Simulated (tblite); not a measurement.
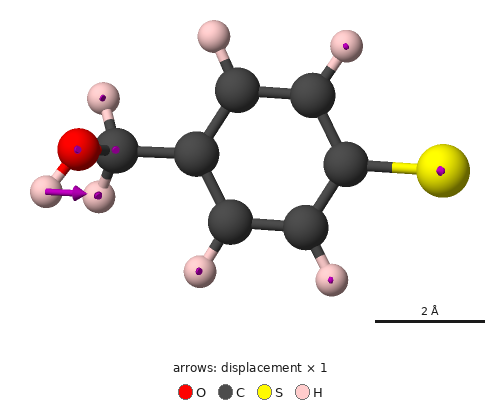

A relaxation of C$_{7}$H$_{7}$OS (multiplicity 2). The starting structure is drawn; purple arrows show the displacements, at their true length. The two geometries are superimposed by the best rigid fit.

Style: ball-and-stick. Shown face on.

Theory: GFN2-xTB geometry optimisation, gas phase in tblite. 

**What did the optimiser do to the structure, and how much energy did it gain?**

An H atom moves most after the best rigid fit: 0.83 Å. By element the largest moves are H 0.83 Å, S 0.17 Å, O 0.12 Å, C 0.11 Å. Some distances before and after: C–S 1.805 → 1.719 Å, C–H 1.104 → 1.079 Å, C–H 1.113 → 1.092 Å, C–C 1.397 → 1.377 Å. Bond angles that change, for instance: C–C–H 122.8° → 119.4°, C–C–H 108.0° → 110.7°. Among other motions, torsion angles change about C–O by about 60°. After 68 geometry steps the energy has fallen by 0.267 eV.

The GFN2-xTB geometry optimisation behind this (16 atoms in its input) needed 0.41 s of wall time on one thread of Arm Neoverse V2, with a peak memory of 0.18 GiB. The host was shared, so the time is rough.
